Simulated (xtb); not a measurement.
# Si2H2Cl2O2 (SMILES Cl[SiH]1O[SiH](Cl)O1): GFN1-xTB

Aim: a structure relaxation of Si2H2Cl2O2. 

The calculation is run with xtb 6.7.1.

4 further runs of the same task are left out: 4 set aside as unsound or not needed.

## Step 1: The structure to begin with

Si2H2Cl2O2 has 8 atoms, charge 0, and is taken as a singlet. SMILES: `Cl[SiH]1O[SiH](Cl)O1`. All atoms were displaced at random from a relaxed shape. The run starts from this shape.

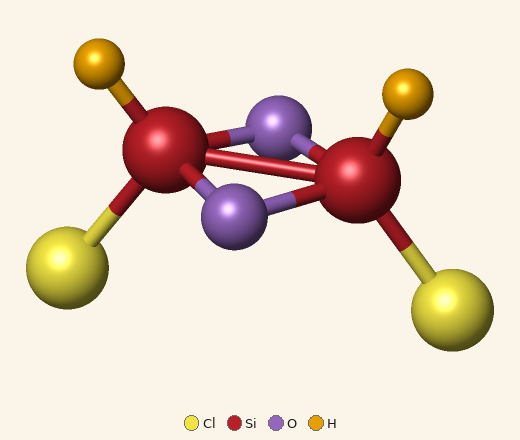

The structure, seen from a chosen angle (chlorine yellow, silicon red, oxygen purple, hydrogen amber).

## Step 2: A geometry optimisation at GFN1-xTB

struc.xyz reads:

```xyz
8

Cl     1.587680    -2.035510     0.935160
Si     0.843150    -0.123940     0.750780
O      0.718000     0.232980    -0.868170
Si    -0.957780     0.370820    -0.621660
Cl    -2.039010    -0.867970    -1.687910
O     -0.675930    -0.104430     0.880290
H      1.633320     0.737690     1.420600
H     -1.232860     1.771140    -0.723010
```

Command:

```
xtb struc.xyz --opt extreme --gfn 1 -c 0 > run.log
```

Standard output:

```text
* xtb version 6.7.1
[...]
          :  # basis functions                  52          :
[...]
          :  # electrons                        36          :
[...]
          :  Hamiltonian                  GFN1-xTB          :
[...]
          :  net charge                          0          :
          :  unpaired electrons                  0          :
[...]
   *** convergence criteria satisfied after 12 iterations ***
[...]
   *** GEOMETRY OPTIMIZATION CONVERGED AFTER 13 ITERATIONS ***
[...]
   *** convergence criteria satisfied after 3 iterations ***
[...]
         ::                     SUMMARY                     ::
         :::::::::::::::::::::::::::::::::::::::::::::::::::::
         :: total energy             -23.054359806071 Eh    ::
         :: gradient norm              0.000037177614 Eh/a0 ::
         :: HOMO-LUMO gap              7.834595413605 eV    ::
         ::.................................................::
         :: SCC energy               -23.147428334645 Eh    ::
         :: -> electrostatic           0.080595167608 Eh    ::
         :: repulsion energy           0.097072027074 Eh    ::
         :: dispersion energy         -0.004003498501 Eh    ::
         :: halogen bond corr.         0.000000000000 Eh    ::
         :: add. restraining           0.000000000000 Eh    ::
         :: total charge               0.000000000000 e     ::
         :::::::::::::::::::::::::::::::::::::::::::::::::::::
[...]
        18        2.0000           -0.4524698             -12.3123 (HOMO)
        19                         -0.1645537              -4.4777 (LUMO)
[...]
     #   Z sym  total        # sym  WBO       # sym  WBO       # sym  WBO
 ---------------------------------------------------------------------------
     1  17 Cl   1.515 --     2 Si   1.432
     2  14 Si   4.837 --     1 Cl   1.432     3 O    1.122     6 O    1.122
                             7 H    0.933     4 Si   0.215
     3   8 O    2.374 --     2 Si   1.122     4 Si   1.122
     4  14 Si   4.836 --     5 Cl   1.432     6 O    1.122     3 O    1.122
                             8 H    0.933     2 Si   0.215
     5  17 Cl   1.515 --     4 Si   1.432
     6   8 O    2.374 --     4 Si   1.122     2 Si   1.122
     7   1 H    0.994 --     2 Si   0.933
     8   1 H    0.994 --     4 Si   0.933
 ---------------------------------------------------------------------------
[...]
          | TOTAL ENERGY              -23.054359806071 Eh   |
          | GRADIENT NORM               0.000037177614 Eh/α |
          | HOMO-LUMO GAP               7.834595413605 eV   |
           -------------------------------------------------
[...]
```

Standard error:

```text
normal termination of xtb
```

It also wrote xtbopt.xyz:

```text
8
 energy: -23.054359806071 gnorm: 0.000037177614 xtb: 6.7.1
Cl           1.68175496112746       -2.05944040460414        1.02376500208005
Si           0.93108747116946       -0.23438281794561        0.71999356227378
O            0.74269493673892        0.22445616398975       -0.91700045158462
Si          -0.93936950260382        0.39225288875608       -0.65506038377549
Cl          -2.10721442603024       -0.79012520107980       -1.76174932696949
O           -0.75200570453550       -0.07455978483487        0.97983910305038
H            1.65713403073317        0.75967934701835        1.44898742081904
H           -1.33751176659946        1.76289980870024       -0.75269492589365
```

Wall time 0.24 s (1 thread of Intel Xeon at 2.70GHz, shared host).

Steps, from the record of the run:

```tsv
step	energy from the first frame kept (eV)
0	0.0000
1	-0.7004
2	-0.9721
3	-1.0034
4	-1.0099
5	-1.0128
6	-1.0136
7	-1.0138
8	-1.0140
9	-1.0140
10	-1.0141
11	-1.0141
12	-1.0141
```

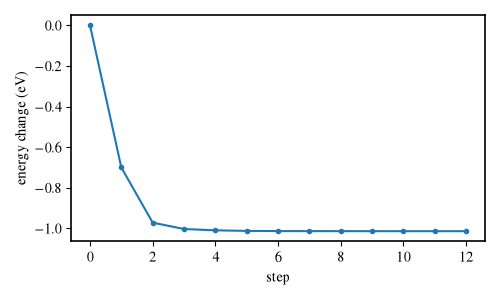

Energy along the run.

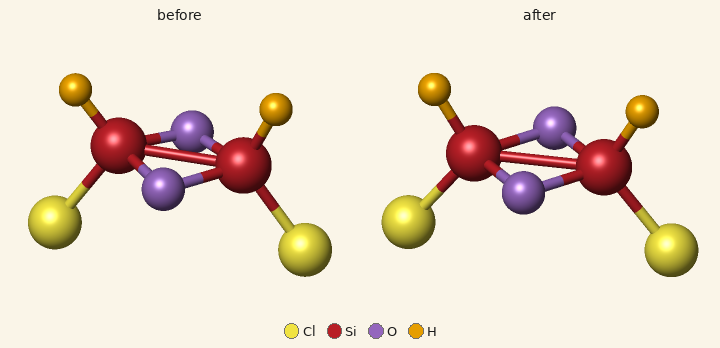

Before and after, at one scale.

After the run. Bond lengths: Cl1–Si2 1.997 Å, Si2–O3 1.710 Å, O3–Si4 1.711 Å, Si4–Cl5 1.997 Å, Si2–O6 1.711 Å, Si4–O6 1.711 Å, Si2–H7 1.431 Å, Si4–H8 1.431 Å. Some angles: Cl1–Si2–O3 115.6°, Cl1–Si2–O6 115.6°, O3–Si2–O6 90.7°, Si2–O3–Si4 89.3°, O3–Si4–Cl5 115.6°, O3–Si4–O6 90.7°, Cl5–Si4–O6 115.6°, Si2–O6–Si4 89.3°, Cl1–Si2–H7 111.5°, O3–Si2–H7 110.9°.

## Step 3: Summary of results

At GFN1-xTB:

| quantity | value |
| --- | --- |
| total energy at the end | -23.05436 Eh |
| dipole moment | 1.20 D |
| HOMO energy | -12.31 eV |
| LUMO energy | -4.48 eV |
| HOMO–LUMO gap | 7.83 eV |
| dispersion energy | -10.51 kJ/mol |

**Reading.** At the final geometry: Bond lengths: Cl1–Si2 1.997 Å, Si2–O3 1.710 Å, O3–Si4 1.711 Å, Si4–Cl5 1.997 Å, Si2–O6 1.711 Å, Si4–O6 1.711 Å, Si2–H7 1.431 Å, Si4–H8 1.431 Å. Some angles: Cl1–Si2–O3 115.6°, Cl1–Si2–O6 115.6°, O3–Si2–O6 90.7°, Si2–O3–Si4 89.3°, O3–Si4–Cl5 115.6°, O3–Si4–O6 90.7°, Cl5–Si4–O6 115.6°, Si2–O6–Si4 89.3°, Cl1–Si2–H7 111.5°, O3–Si2–H7 110.9°. The optimisation took 13 steps and changed the energy by -1.014 eV. Mulliken charges run from -0.46 on O3 to +0.55 on Si4.
